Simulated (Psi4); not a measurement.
**ZrO: polarizability calculation**

System: ZrO.
Method: PBE0/def2-SVPD, RKS, core potentials def2 (Psi4 1.11).

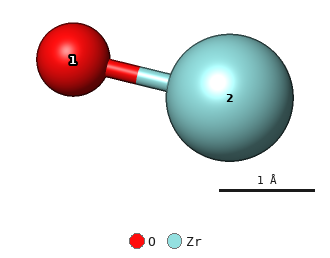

*The structure as given in the input (ball-and-stick view, seen at an oblique angle; atoms are numbered from 1 in the order of the input). Sticks mark near contacts.*

Bond lengths as drawn: O–Zr 1.71 Å.

## Input (calc.py)
```python
import psi4

psi4.set_memory('1600 MB')
psi4.set_num_threads(1)
psi4.set_output_file('run.log', False)

m = psi4.geometry("""
O      0.000000     0.000000     0.000000
Zr     0.000000     0.000000     1.711600
units angstrom
symmetry c1
""")

psi4.set_options({
    'basis': 'def2-SVPD',
    'puream': True,
    'scf_type': 'pk',
    'dft_radial_points': 99,
    'dft_spherical_points': 590,
})

result = psi4.properties('pbe0', properties=['dipole_polarizabilities'], molecule=m)
print('E =', round(result, 9))
for k, v in sorted(psi4.core.scalar_variables().items()):
    print(f'{k:45s} {v:18.10f}')
```

Hardware: 1 thread of Intel Xeon (Granite Rapids), 64 GiB of memory available, shared host.

Launched with:
```bash
python calc.py
```

## Output
```
,

    h
    h
    h

    -----------------------------------------------------------------------

    Memory:     1.5 GiB
    Threads:    1
                ecpint, einsums, f̶o̶r̶t̶e̶, gauxc, gcp, g̶d̶m̶a̶, geometric, g̶p̶u̶_̶d̶f̶c̶c̶,
                i̶n̶t̶e̶g̶r̶a̶t̶o̶r̶x̶x̶, i̶p̶i̶, libefp, m̶d̶i̶, m̶p̶2̶d̶, m̶r̶c̶c̶, ooo,
                o̶p̶e̶n̶f̶e̶r̶m̶i̶o̶n̶p̶s̶i̶4̶, pcmsolver, p̶s̶i̶4̶f̶o̶c̶k̶c̶i̶, p̶s̶i̶x̶a̶s̶,
                p̶y̶e̶i̶n̶s̶u̶m̶s̶, r̶e̶s̶p̶, s̶i̶m̶i̶n̶t̶, s̶n̶s̶m̶p̶2̶,
                v̶2̶r̶d̶m̶_̶c̶a̶s̶s̶c̶f̶

   => Loading Basis Set <=

    Name: DEF2-SVPD
    Role: ORBITAL
    Keyword: BASIS

    !!!  WARNING: ECP capability is in beta. Please check occupations closely.  !!!

         ---------------------------------------------------------
                                   SCF
                              RKS Reference
                        1 Threads,   1525 MiB Core
         ---------------------------------------------------------

  ==> Geometry <==

    Molecular point group: c1
    Full point group: C_inf_v

    Geometry (in Angstrom), charge = 0, multiplicity = 1:

       Center              X                  Y                   Z               Mass
    ------------   -----------------  -----------------  -----------------  -----------------
         O            0.000000000000     0.000000000000    -1.453082567658    15.994914619570
         ZR           0.000000000000     0.000000000000     0.258517432342    89.904697700000

  Running in c1 symmetry.

  Rotational constants: A = ************  B =      0.42376  C =      0.42376 [cm^-1]
  Rotational constants: A = ************  B =  12704.06487  C =  12704.06487 [MHz]
  Nuclear repulsion =   29.680423127085774

  Charge       = 0
  Multiplicity = 1
  Electrons    = 20
  Nalpha       = 10
  Nbeta        = 10

  ==> Algorithm <==

  SCF Algorithm Type is PK.
  DIIS enabled.
  MOM disabled.
  Fractional occupation disabled.
  Guess Type is SAD.
  Energy threshold   = 1.00e-06
  Density threshold  = 1.00e-06
  Integral threshold = 1.00e-12

  ==> Primary Basis <==

  Basis Set: DEF2-SVPD
    Blend: DEF2-SVPD
    Number of shells: 21
    Number of basis functions: 57
    Number of Cartesian functions: 64
    Spherical Harmonics?: true
    Max angular momentum: 3

  Core potential: DEF2-SVPD
    Number of shells: 4
    Number of ECP primitives: 14
    Number of ECP core electrons: 28
    Max angular momentum: 3

  ==> DFT Potential <==

   => LibXC <=

    Version 7.1.2

   => Composite Functional: PBE0 <=

    PBE0 Hyb-GGA Exchange-Correlation Functional

    Deriv               =              1
    GGA                 =           TRUE
    Meta                =          FALSE

    Exchange Hybrid     =           TRUE
    MP2 Hybrid          =          FALSE

   => Exchange Functionals <=

    0.7500   Perdew, Burke & Ernzerhof

   => Exact (HF) Exchange <=

    0.2500               HF

   => Correlation Functionals <=

    1.0000   Perdew, Burke & Ernzerhof

   => LibXC Density Thresholds  <==

    XC_HYB_GGA_XC_PBEH:  1.00E-15

   => Molecular Quadrature <=

    Radial Scheme          =       TREUTLER
    Pruning Scheme         =           NONE
    Nuclear Scheme         =       TREUTLER

    Blocking Scheme        =         OCTREE
    BS radius alpha        =              1
    Pruning alpha          =              1
    Radial Points          =             99
    Spherical Points       =            590
    Total Points           =         112105
    Total Blocks           =            946
    Max Points             =            256
    Max Functions          =             57
    Weights Tolerance      =       1.00E-15

  ==> Integral Setup <==

  Using in-core PK algorithm.
   Calculation information:
      Number of atoms:                   2
      Number of AO shells:              21
      Number of primitives:             35
      Number of atomic orbitals:        64
      Number of basis functions:        57

      Integral cutoff                 1.00e-12
      Number of threads:                 1

  Performing in-core PK
  Using 2734062 doubles for integral storage.
  We computed 26795 shell quartets total.
  Whereas there are 26796 unique shell quartets.

  ==> DiskJK: Disk-Based J/K Matrices <==

    J tasked:                  Yes
    K tasked:                  Yes
    wK tasked:                  No
    Memory [MiB]:              967
    Schwarz Cutoff:          1E-12

  Cached 100.0% of DFT collocation blocks in 0.172 [GiB].

  Minimum eigenvalue in the overlap matrix is 1.1431926718E-03.
  Reciprocal condition number of the overlap matrix is 2.5200084679E-04.
    Using symmetric orthogonalization.

  ==> Pre-Iterations <==

  SCF Guess: Superposition of Atomic Densities via on-the-fly atomic UHF (no occupation information).

   -------------------------
    Irrep   Nso     Nmo
   -------------------------
     A         57      57
   -------------------------
    Total      57      57
   -------------------------

  ==> Iterations <==

                        Total Energy        Delta E     RMS |[F,P]|

   @RKS iter SAD:  -121.61047827993031   -1.21610e+02   0.00000e+00
   @RKS iter   1:  -121.61481194669355   -4.33367e-03   1.64463e-02 DIIS/ADIIS
   @RKS iter   2:  -114.79701231812554    6.81780e+00   4.83851e-02 DIIS/ADIIS
   @RKS iter   3:  -121.99892405837468   -7.20191e+00   7.58645e-03 DIIS/ADIIS
   @RKS iter   4:  -122.06148064402184   -6.25566e-02   2.97656e-03 DIIS/ADIIS
   @RKS iter   5:  -122.07274074551700   -1.12601e-02   1.71194e-03 DIIS/ADIIS
   @RKS iter   6:  -122.07807114888382   -5.33040e-03   3.15212e-04 DIIS/ADIIS
   @RKS iter   7:  -122.07848566541696   -4.14517e-04   1.50452e-04 DIIS/ADIIS
   @RKS iter   8:  -122.07865898297672   -1.73318e-04   7.07555e-05 DIIS
   @RKS iter   9:  -122.07875154633717   -9.25634e-05   2.57048e-05 DIIS
   @RKS iter  10:  -122.07875354317753   -1.99684e-06   1.01833e-05 DIIS
   @RKS iter  11:  -122.07875381532250   -2.72145e-07   4.39401e-06 DIIS
   @RKS iter  12:  -122.07875385556721   -4.02447e-08   1.11954e-06 DIIS
   @RKS iter  13:  -122.07875385911254   -3.54532e-09   9.12228e-08 DIIS
  Energy and wave function converged.

  ==> Post-Iterations <==

   Electrons on quadrature grid:
      Ntotal   =   19.9999999242 ; deviation = -7.577e-08

    Orbital Energies [Eh]
    ---------------------

    Doubly Occupied:

       1A    -19.227139     2A     -2.220578     3A     -1.369026
       4A     -1.340502     5A     -1.340502     6A     -0.885885
       7A     -0.374220     8A     -0.374220     9A     -0.371713
      10A     -0.195565

    Virtual:

      11A     -0.117643    12A     -0.117643    13A     -0.071908
      14A     -0.071908    15A     -0.041894    16A     -0.001654
      17A     -0.001654    18A      0.040535    19A      0.059283
      20A      0.098670    21A      0.098670    22A      0.162640
      23A      0.163841    24A      0.163841    25A      0.187065
      26A      0.187065    27A      0.213122    28A      0.247984
      29A      0.247984    30A      0.251308    31A      0.337402
      32A      0.459047    33A      0.459047    34A      0.500574
      35A      0.500574    36A      0.548237    37A      0.669967
      38A      0.669967    39A      0.709267    40A      0.847073
      41A      0.847073    42A      0.947640    43A      0.947640
      44A      0.995436    45A      0.995436    46A      1.081900
      47A      1.261818    48A      1.261818    49A      1.308962
      50A      1.443586    51A      1.786606    52A      2.806956
      53A      2.806956    54A      2.917431    55A      2.917431
      56A      3.086758    57A     33.441456

    Final Occupation by Irrep:
              A
    DOCC [    10 ]
    NA   [    10 ]
    NB   [    10 ]

  @RKS Final Energy:  -122.07875385911254

   => Energetics <=

    Nuclear Repulsion Energy =             29.6804231270857741
    One-Electron Energy =                -240.4159510706579113
    Two-Electron Energy =                  99.5194146608421875
    DFT Exchange-Correlation Energy =     -10.8626405763825726
    Empirical Dispersion Energy =           0.0000000000000000
    VV10 Nonlocal Energy =                  0.0000000000000000
    Total Energy =                       -122.0787538591125383

Computation Completed

Properties will be evaluated at   0.000000,   0.000000,   0.000000 [a0]

Properties computed using the PBE0 density matrix

 Multipole Moments:

 ------------------------------------------------------------------------------------
     Multipole            Electronic (a.u.)      Nuclear  (a.u.)        Total (a.u.)
 ------------------------------------------------------------------------------------

 L = 1.  Multiply by 2.5417464519 to convert [e a0] to [Debye]
 Dipole X            :         -0.0000007            0.0000000           -0.0000007
 Dipole Y            :         -0.0000002            0.0000000           -0.0000002
 Dipole Z            :         17.1391574          -16.1050990            1.0340584
 Magnitude           :                                                    1.0340584

 ------------------------------------------------------------------------------------

         ---------------------------------------------------------
                       CPSCF Linear Response Solver
         ---------------------------------------------------------

   ==> Requested Responses <==

    Dipole polarizabilities

   ==> Coupled-Perturbed RKS Solver <==

    Maxiter             =         100
    Convergence         =   1.000E-06
    Number of equations =           3
   -----------------------------------------------------
     Iter   Residual RMS      Max RMS  Remain  Time [s]
   -----------------------------------------------------
    Guess      3.737e+00    4.399e+00       3         0
        1      1.535e+00    1.761e+00       3         1
        2      4.256e-01    7.705e-01       3         1
        3      8.212e-02    1.888e-01       3         1
        4      2.122e-02    3.799e-02       3         2
        5      4.629e-03    8.240e-03       3         2
        6      1.163e-03    2.275e-03       3         2
        7      1.714e-04    2.526e-04       3         3
        8      2.221e-05    2.349e-05       3         3
        9      1.771e-06    2.179e-06       3         3
       10      4.037e-07    4.527e-07       0         4
   -----------------------------------------------------

    Solver has converged.

   ==> Response Properties <==

    => Dipole polarizabilities <=

              X          Y          Z
    ----- ---------- ---------- ----------
      X    109.92737    0.00001   -0.00003
      Y      0.00001  109.92740    0.00000
      Z     -0.00004    0.00000   90.83137

	total time  =          7 seconds =       0.12 minutes
```

## Standard output
```
E = -122.078753859
CURRENT ENERGY                                   -122.0787538591
CURRENT REFERENCE ENERGY                         -122.0787538591
DD SOLVATION ENERGY                                 0.0000000000
DFT FUNCTIONAL TOTAL ENERGY                      -122.0787538591
DFT TOTAL ENERGY                                 -122.0787538591
DFT VV10 ENERGY                                     0.0000000000
DFT XC ENERGY                                     -10.8626405764
DIPOLE POLARIZABILITY XX                          109.9273745303
DIPOLE POLARIZABILITY XY                            0.0000079129
DIPOLE POLARIZABILITY XZ                           -0.0000259157
DIPOLE POLARIZABILITY YX                            0.0000076633
DIPOLE POLARIZABILITY YY                          109.9273953547
DIPOLE POLARIZABILITY YZ                            0.0000015292
DIPOLE POLARIZABILITY ZX                           -0.0000366569
DIPOLE POLARIZABILITY ZY                            0.0000019995
DIPOLE POLARIZABILITY ZZ                           90.8313669821
GRID ELECTRONS ALPHA                                9.9999999621
GRID ELECTRONS BETA                                 9.9999999621
GRID ELECTRONS TOTAL                               19.9999999242
NUCLEAR REPULSION ENERGY                           29.6804231271
ONE-ELECTRON ENERGY                              -240.4159510707
PCM POLARIZATION ENERGY                             0.0000000000
PE ENERGY                                           0.0000000000
SCF ITERATION ENERGY                             -122.0787538591
SCF ITERATIONS                                     13.0000000000
SCF TOTAL ENERGY                                 -122.0787538591
TWO-ELECTRON ENERGY                                99.5194146608
XC GRID RADIAL POINTS                              99.0000000000
XC GRID SPHERICAL POINTS                          590.0000000000
XC GRID TOTAL POINTS                           112105.0000000000
```

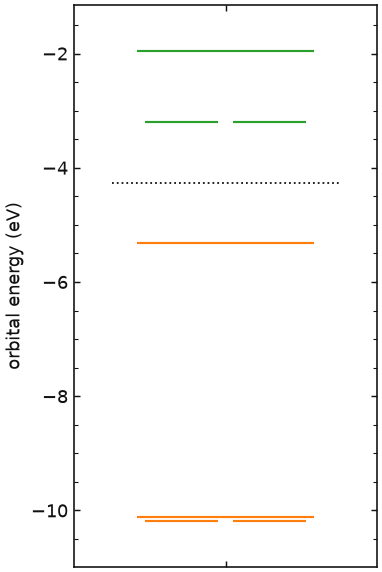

*Orbital energies near the frontier; the dotted line parts filled from empty levels, and levels within 0.02 eV of each other stand side by side.*

Highest filled −5.32 eV, lowest empty −3.20 eV, 2.12 eV apart.

## Key numbers

| quantity | value |
| --- | --- |
| outcome | converged |
| total energy | −122.078754 hartree |
| basis functions | 57 |
| HOMO | −5.32 eV |
| LUMO | −3.20 eV |
| dipole moment | 2.63 D |
| wall time | 7.5 s |
| peak memory | 0.41 GiB |
